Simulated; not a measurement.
```xyz
6
Lattice="3.1687 0.0000 0.0000 -1.5843 2.7442 0.0000 0.0000 0.0000 23.8715" Properties=species:S:1:pos:R:3 pbc="T T T"
W     0.0000    0.0000    6.0941
S     0.0000    1.8294    7.6823
S     1.5844    0.9147    4.5000
W    -0.7922    1.3721   12.1002
S     0.7922    2.2868   13.6941
S     0.7922    0.4574   10.5118
```

A point of a scan over the structure, not its minimum; PAW files of the earlier set (soft_1).

The calculation used DFT PBE+D3(BJ), scalar-relativistic, plane waves, PAW.

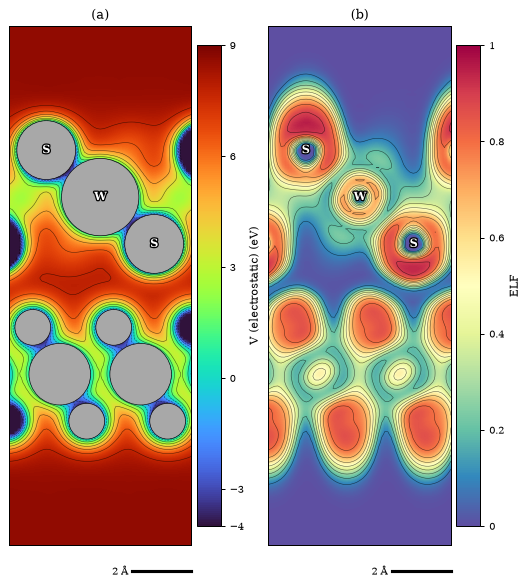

WS₂ (slab). (a) electrostatic potential energy of an electron; (b) electron localisation function on the (110) plane of the calculation cell, a cut from vacuum to vacuum. Grey discs cover the atomic cores in the potential map.

Read the bonding off the picture.

The plane passes through W and S nuclei. Atoms just off the plane (W, 0.8 Å away and S, 0.8 Å away) can leave unmarked features too. W–S (2.43 Å): the ELF peaks at about 0.85 in the valence shell of S, 0.8 Å from its nucleus, and is about 0.40 at the midpoint. The features right at W lie inside the PAW spheres, where the map follows smoothed inner orbitals and isn't to be read closely. Outside the cores the potential energy rises away from the atoms and is highest in the vacuum; its zero is arbitrary.

Does the calculation make it a metal, or give it a gap?

It is gapless in this calculation (a metal or semimetal).

A run of the PBE+D3(BJ) relaxation behind this (6 atoms in its input) took 79 s (wall time) on one thread of Intel Xeon 6975P-C (Granite Rapids), with a peak memory of 0.6 GiB. Launch command: `dft run input.yaml --threads 1 --pin off --max-ram 3072MiB --backend cpu --events-out ev --progress --plain --runs-dir out`. The host was shared, so the time is rough. The program was a development build.
